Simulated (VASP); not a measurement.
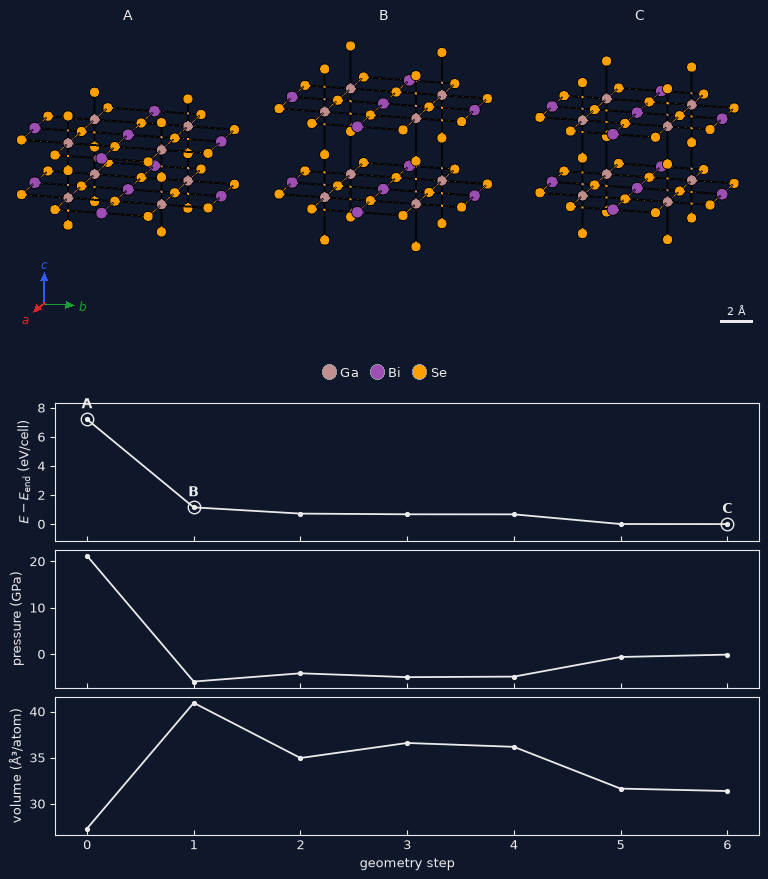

Frames of a relaxation of solid GaBiSe$_{3}$ (a generated structure, set up in P4/mmm), marked on the history of the run. A ball-and-stick model of the cell of the calculation, seen slightly off an axis.

The run lets cell and atoms move.

These are results of Kohn-Sham DFT of a periodic cell, PBE, VASP PAW PBE potentials, recommended (VASP 6.6.1), not measurements.

Input
```
SYSTEM = GaBiSe3
PREC     = Normal         ! precision mode
ENCUT    = 520            ! plane-wave cutoff, eV
EDIFF    = 1E-4           ! SCF threshold, eV
ISMEAR   = 0              ! smearing method
SIGMA    = 0.15           ! smearing width, eV
LREAL    = .False.        ! projectors in reciprocal space
LASPH    = .True.         ! aspherical terms in the spheres
NELM     = 60             ! most SCF steps
ALGO     = Fast           ! electronic algorithm
ISIF     = 3              ! what is computed and relaxed
LWAVE    = .False.        ! write WAVECAR
LCHARG   = .False.        ! write CHGCAR
GGA      = PE             ! functional
IBRION   = 2              ! ionic algorithm
NSW      = 24             ! ionic steps
EDIFFG   = -0.08          ! ionic threshold
```

Command:
```bash
cat potpaw_PBE.64/Ga_d/POTCAR potpaw_PBE.64/Bi_d/POTCAR potpaw_PBE.64/Se/POTCAR > POTCAR
mpirun -np 1 vasp_std > vasp.out
```

> Describe the path.

After 6 geometry steps the energy has fallen by 7.205 eV per cell of the calculation. All forces vanish by symmetry, so only the cell relaxes. The pressure goes from 21.18 to −0.11 GPa. No atom moves by more than 0.005 Å relative to the cell. The drawn cell changes as follows: a = b 6.166 → 5.624 Å (−8.8 %), c 3.592 → 4.960 Å (+38.1 %); the volume changes by +14.9 %. Some distances before and after: Ga–Se 1.796 → 2.480 Å, Bi–Se 3.083 → 2.812 Å, Ga–Se 3.083 → 2.812 Å. The space group stays P4/mmm (No. 123). The volume changes by over a tenth within one run on a fixed set of plane waves, so the end point should be relaxed again from the new cell. It ran on 1 thread of Intel(R) Xeon(R) Platinum 8488C (Sapphire Rapids) (shared host). From step 0 to 1: volume +49.9 %, energy −6.054 eV per cell of the calculation. From step 1 to 6: volume −23.3 %, energy −1.151 eV per cell of the calculation.

```json
{"step": "0", "E − E(0), meV/atom": "0.00", "pressure, GPa": "21.18", "volume, Å³/atom": "27.313"}
{"step": "1", "E − E(0), meV/atom": "-1210.70", "pressure, GPa": "-5.91", "volume, Å³/atom": "40.936"}
{"step": "2", "E − E(0), meV/atom": "-1296.81", "pressure, GPa": "-4.13", "volume, Å³/atom": "34.961"}
{"step": "3", "E − E(0), meV/atom": "-1306.28", "pressure, GPa": "-4.96", "volume, Å³/atom": "36.588"}
{"step": "4", "E − E(0), meV/atom": "-1306.86", "pressure, GPa": "-4.85", "volume, Å³/atom": "36.171"}
{"step": "5", "E − E(0), meV/atom": "-1440.21", "pressure, GPa": "-0.62", "volume, Å³/atom": "31.643"}
{"step": "6", "E − E(0), meV/atom": "-1440.91", "pressure, GPa": "-0.11", "volume, Å³/atom": "31.380"}
```

The PBE cell relaxation behind this (5 atoms in its input) took 2 min of wall time on one MPI rank of Intel Xeon Platinum 8488C (Sapphire Rapids). The machine was shared with other jobs, which can slow a run.
